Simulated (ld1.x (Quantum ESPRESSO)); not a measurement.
# Pseudopotential generation for Tb: ultrasoft, LDA (PW92)

Task: generate the file, and judge it by its errors in other configurations, its logarithmic derivatives, its ghosts and its cutoff.

The numbers are computed with ld1.x (Quantum ESPRESSO) 7.5 (LDA (PW92), scalar-relativistic, spin-unpolarised reference atom).

## 1. Settings

Typed settings, in words:

```
element                 : terbium (Tb, Z = 65)
type                    : ultrasoft
frozen core             : [Kr] 4d10
valence charge          : 19
reference configuration : 4f9 5s2 5p6 5d0 6s1 6p1
partial waves           : 5s (bound): rcut 1.90, rcutus 2.05 bohr; 6s (bound): rcut 1.90, rcutus 2.05 bohr; 5p (bound): rcut 2.05, rcutus 2.40 bohr; 6p (bound): rcut 2.05, rcutus 2.40 bohr; 5d (bound, empty): rcut 2.65, rcutus 3.40 bohr; 5d channel at 3.1 Ry: rcut 2.65, rcutus 3.40 bohr; 4f (bound): rcut 0.95, rcutus 1.20 bohr; 4f channel at 3.4 Ry: rcut 0.95, rcutus 1.20 bohr
local potential         : all-electron potential smoothed inside 3.35 bohr (lloc = -1)
core correction         : not asked for
augmentation charge     : built from norm-conserving waves at rcut, not smoothed further
```

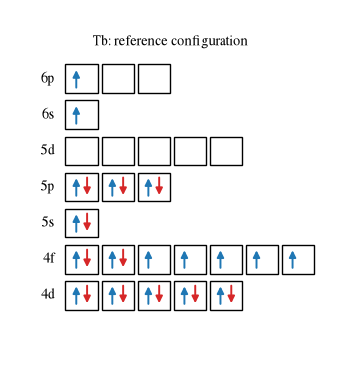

The outer shells as boxes. The arrows follow Hund's rule for the drawing; the calculation itself is spin-unpolarised.

The nodes and maxima of the atom's own shells, from an earlier all-electron run, set the scale for the radii.

All-electron outer shells of the reference configuration (LDA (PW92), scalar-relativistic, ld1.x):

```tsv
shell	level (eV)	outermost node (bohr)	outermost maximum (bohr)
4p	-281.17	0.28	0.53
4d	-148.18	0.26	0.55
5s	-49.08	0.64	1.18
5p	-26.39	0.69	1.35
6s	-4.67	1.60	3.36
4f	-4.65	–	0.56
5d	-2.52	0.78	2.09
6p	-1.85	1.94	4.66
```

## 2. Generating the potential

Tb.in

```
 &input
   title='Tb', zed=65., rel=1, dft='PW', iswitch=3,
   config='[Xe] 4f9 5d0 6s1 6p1',
   nld=4, rlderiv=3.70, eminld=-6.0, emaxld=5.0, deld=0.02
 /
 &inputp
   pseudotype=3, tm=.true., lloc=-1, rcloc=3.35,
   nlcc=.false.,
   file_pseudopw='Tb.UPF', file_wfcaegen='ae.wfc', file_wfcncgen='nc.wfc', file_beta='beta', file_chi='chi', file_wfcusgen='us.wfc'
 /
8
5S  1  0   2.00   0.00  1.90  2.05  0.0
6S  2  0   1.00   0.00  1.90  2.05  0.0
5P  2  1   6.00   0.00  2.05  2.40  0.0
6P  3  1   1.00   0.00  2.05  2.40  0.0
5D  3  2   0.00   0.00  2.65  3.40  0.0
5D  3  2   0.00   3.10  2.65  3.40  0.0
4F  4  3   9.00   0.00  0.95  1.20  0.0
4F  4  3   0.00   3.40  0.95  1.20  0.0
 &test
   configts(1)='4f9 5s2 5p6 5d0 6s1 6p1'
 /
```

Command:

```sh
$ ld1.x < Tb.in > Tb.out
```

Output in Tb.out (without the banner and most projector matrices):

```text
     Program LD1 v.7.5
     --------------------------- All-electron run ----------------------------

     Tb
     scalar relativistic calculation

     atomic number is 65.00
     dft =PW   lsd =0 sic =0 latt =0  beta=0.20 tr2=1.0E-14
     Exchange-correlation= PW
                           (   1   4   0   0   0   0   0)
     mesh =1263 r(mesh) =  99.54529 a.u. xmin = -7.00 dx = 0.01250
     1 Ry =  13.60569312 eV, c = 137.03599908

     n l     nl                  e(Ry)          e(Ha)          e(eV)
     1 0     1S 1( 2.00)     -3808.3513     -1904.1756    -51815.2590
     2 0     2S 1( 2.00)      -631.4688      -315.7344     -8591.5702
     2 1     2P 1( 6.00)      -561.3575      -280.6788     -7637.6584
     3 0     3S 1( 2.00)      -140.0948       -70.0474     -1906.0869
     3 1     3P 1( 6.00)      -118.4746       -59.2373     -1611.9295
     4 0     4S 1( 2.00)       -27.7876       -13.8938      -378.0697
     4 1     4P 1( 6.00)       -20.6659       -10.3330      -281.1739
     3 2     3D 1(10.00)       -90.2482       -45.1241     -1227.8899
     5 0     5S 1( 2.00)        -3.6074        -1.8037       -49.0817
     5 1     5P 1( 6.00)        -1.9394        -0.9697       -26.3870
     4 2     4D 1(10.00)       -10.8913        -5.4456      -148.1832
     4 3     4F 1( 9.00)        -0.3418        -0.1709        -4.6499
     5 2     5D 1( 0.00)        -0.1850        -0.0925        -2.5166
     6 0     6S 1( 1.00)        -0.3430        -0.1715        -4.6664
     6 1     6P 1( 1.00)        -0.1359        -0.0679        -1.8486

     final scf error:  9.7E-15 reached in  32 iterations

     Etot =  -23402.231655 Ry,  -11701.115827 Ha, -318403.582285 eV

     Ekin =   25183.834038 Ry,   12591.917019 Ha,  342643.517586 eV
     Encl =  -57202.162292 Ry,  -28601.081146 Ha, -778275.066117 eV
     Eh   =    9112.270302 Ry,    4556.135151 Ha,  123978.753385 eV
     Exc  =    -496.173703 Ry,    -248.086852 Ha,   -6750.787140 eV

     normalization and overlap integrals

     s(1S/1S) =  1.000000  <r> =   0.0215  <r2> =    0.0006  r(max) =   0.0136
     s(2S/2S) =  1.000000  <r> =   0.0916  <r2> =    0.0099  r(max) =   0.0772
     s(2P/2P) =  1.000000  <r> =   0.0809  <r2> =    0.0080  r(max) =   0.0632
     s(3S/3S) =  1.000000  <r> =   0.2396  <r2> =    0.0656  r(max) =   0.2205
     s(3P/3P) =  1.000000  <r> =   0.2383  <r2> =    0.0658  r(max) =   0.2150
     s(4S/4S) =  1.000000  <r> =   0.5418  <r2> =    0.3314  r(max) =   0.5031
     s(4P/4P) =  1.000000  <r> =   0.5740  <r2> =    0.3750  r(max) =   0.5289
     s(3D/3D) =  1.000000  <r> =   0.2166  <r2> =    0.0551  r(max) =   0.1761
     s(5S/5S) =  1.000000  <r> =   1.3254  <r2> =    1.9800  r(max) =   1.1772
     s(5P/5P) =  1.000000  <r> =   1.5718  <r2> =    2.8173  r(max) =   1.3507
     s(4D/4D) =  1.000000  <r> =   0.6241  <r2> =    0.4525  r(max) =   0.5491
     s(4F/4F) =  1.000000  <r> =   0.9051  <r2> =    1.1402  r(max) =   0.5561
     s(5D/5D) =  1.000000  <r> =   3.1000  <r2> =   12.0446  r(max) =   2.0920
     s(6S/6S) =  1.000000  <r> =   3.9969  <r2> =   18.1808  r(max) =   3.3639
     s(6P/6P) =  1.000000  <r> =   5.6217  <r2> =   36.2240  r(max) =   4.6558

     ------------------------ End of All-electron run ------------------------

     --------------------- Generating US pseudopotential ---------------------

      Generating local potential from pseudized AE potential:
      Matching radius rcloc =   3.3500

      Local pseudo, rcloc= 3.322 Estimated cut-off energy=     2.18 Ry

      Wfc   5S  rcut= 1.917  Using Troullier-Martins method
      Wfc-us  5S rcutus= 2.066  Estimated cut-off energy=    12.79 Ry

      Wfc   6S  rcut= 1.917  Using Troullier-Martins method
      Wfc-us  6S rcutus= 2.066  Estimated cut-off energy=    25.58 Ry

      Wfc   5P  rcut= 2.066  Using Troullier-Martins method
      Wfc-us  5P rcutus= 2.400  Estimated cut-off energy=    14.69 Ry

      Wfc   6P  rcut= 2.066  Using Troullier-Martins method
      Wfc-us  6P rcutus= 2.400  Estimated cut-off energy=    26.92 Ry

      Wfc   5D  rcut= 2.653  Using Troullier-Martins method
      Wfc-us  5D rcutus= 3.406  Estimated cut-off energy=     9.89 Ry

      Wfc   5D  rcut= 2.653  Using Troullier-Martins method
      Wfc-us  5D rcutus= 3.406  Estimated cut-off energy=    12.06 Ry

      Wfc   4F  rcut= 0.952  Using Troullier-Martins method
      Wfc-us  4F rcutus= 1.192  Estimated cut-off energy=   111.11 Ry

      Wfc   4F  rcut= 0.952  Using Troullier-Martins method
      Wfc-us  4F rcutus= 1.192  Estimated cut-off energy=   186.28 Ry

     ------------------- End of pseudopotential generation -------------------

     [... the all-electron block is printed once more ...]


     Computing logarithmic derivative in   3.69464

       Warning: n=4, l=3 expected 0 nodes, found 1
       Setting wfc to zero for this iteration
       (This warning will only be printed once per wavefunction)

       Warning: n=1, l=0 expected 0 nodes, found 1
       Setting wfc to zero for this iteration
       (This warning will only be printed once per wavefunction)

       Warning: n=2, l=1 expected 0 nodes, found 1
       Setting wfc to zero for this iteration
       (This warning will only be printed once per wavefunction)

     Computing logarithmic derivative in   3.69464
     Computing the partial wave expansion
     R is outside the sphere for l=    0 j= 0.00
     R is outside the sphere for l=    0 j= 0.00
     R is outside the sphere for l=    1 j= 0.00
     R is outside the sphere for l=    1 j= 0.00
     R is outside the sphere for l=    2 j= 0.00
     R is outside the sphere for l=    2 j= 0.00
     R is outside the sphere for l=    3 j= 0.00
     R is outside the sphere for l=    3 j= 0.00

     ---------------------- Testing the pseudopotential ----------------------

     Tb
     scalar relativistic calculation

     atomic number is 65.00   valence charge is 19.00
     dft =PW   lsd =0 sic =0 latt =0  beta=0.20 tr2=1.0E-14
     mesh =1263 r(mesh) =  99.54529 xmin = -7.00 dx = 0.01250

     n l     nl             e AE (Ry)        e PS (Ry)    De AE-PS (Ry)
     4 3     4F   1( 9.00)       -0.34176       -0.45718        0.11542  !
     1 0     5S   1( 2.00)       -3.60744       -3.70126        0.09382  !
     2 1     5P   1( 6.00)       -1.93941       -2.02736        0.08795  !
     3 2     5D   1( 0.00)       -0.18497       -0.24046        0.05549  !
     2 0     6S   1( 1.00)       -0.34297       -0.29411       -0.04887  !
     3 1     6P   1( 1.00)       -0.13587       -0.13516       -0.00071

     eps = 5.2E-15  iter = 36

     Etot =  -23402.231655 Ry,  -11701.115827 Ha, -318403.582285 eV
     Etotps =  -256.199833 Ry,    -128.099917 Ha,   -3485.776307 eV

     Ekin =      99.920436 Ry,      49.960218 Ha,    1359.486784 eV
     Encl =    -496.024193 Ry,    -248.012096 Ha,   -6748.752947 eV
     Ehrt =     240.282640 Ry,     120.141320 Ha,    3269.211864 eV
     Ecxc =     -26.093016 Ry,     -13.046508 Ha,    -355.013562 eV
     Epseu=     -74.285701 Ry,     -37.142850 Ha,   -1010.708446 eV

     ---------------------- End of pseudopotential test ----------------------
```

It took 4.7 s on 1 thread, shared host. This counts the later configuration tests of the new file too.

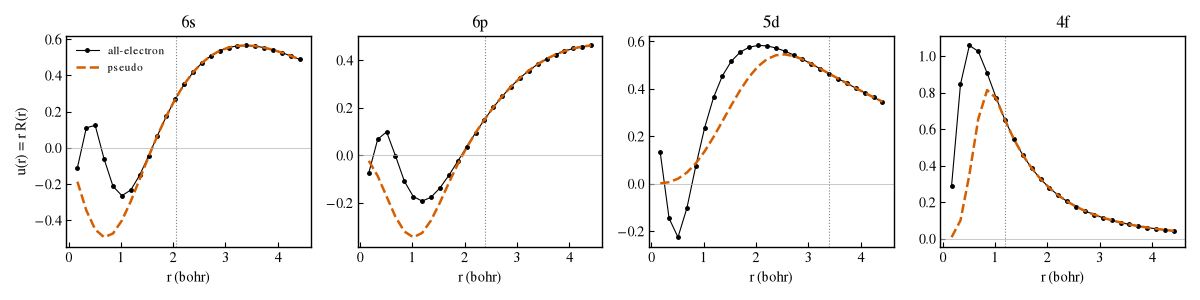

All-electron and pseudo partial waves (6s, 6p, 5d, 4f), with the matching radii dotted. The curves join 26 sampled radii, too few to resolve the innermost nodes.

[end of part 1 of 2]
